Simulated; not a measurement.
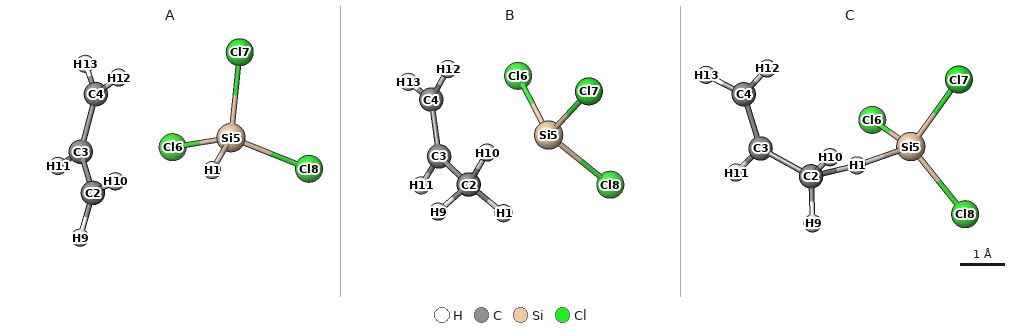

Three geometries of C3H6Cl3Si (multiplicity 2): a saddle point and the two minima that it joins, in shuffled order. A ball-and-stick model, seen at a tilt. Sticks join atoms that are closer than about 1.2 times the sum of their covalent radii (a little more with hydrogen).

Stationary points at PBE0-D4/def2-TZVP, single-point energies with B2PLYP (def2-TZVPP where no basis is named). The energies are electronic, without zero-point or thermal terms, and both ends are the minima reached downhill from the saddle, with any fragments still in contact.

> Which frame is the transition state, what reaction does it lead through, and what barrier is to be expected?

Frame C is the saddle point. Counted by bonded pieces, B holds C₃H₆ + SiCl₃ and A holds C₃H₅ + SiHCl₃. From B over the saddle to A, a bond forms: H1–Si5 (3.28 → 1.70 → 1.47 Å). A bond breaks: H1–C2 (1.09 → 1.41 → 3.12 Å). The saddle has one imaginary mode, 1284i cm⁻¹. With B2PLYP the barrier is 60.2 kJ/mol from B and 67.2 kJ/mol from A, and A lies 7.0 kJ/mol below B.

Limits of the set-up: the start holds two separate molecules, 3.1 Å apart at their closest, whose relative position is a soft coordinate.

Run times: 6 timed runs behind this (inputs of 13 atoms) took 4.8 s to 4.6 min of wall time each (median 62 s), on one NVIDIA H100 GPU, with 4 threads of AMD EPYC 7R13. Launch command: `dft run in.yaml --threads 4 --pin off --events-out ev --progress --plain --max-ram 66560MiB --backend cuda --devices 0, --max-vram 37GiB`. The hosts and some GPUs were shared, so the times are rough. The program was a development build.
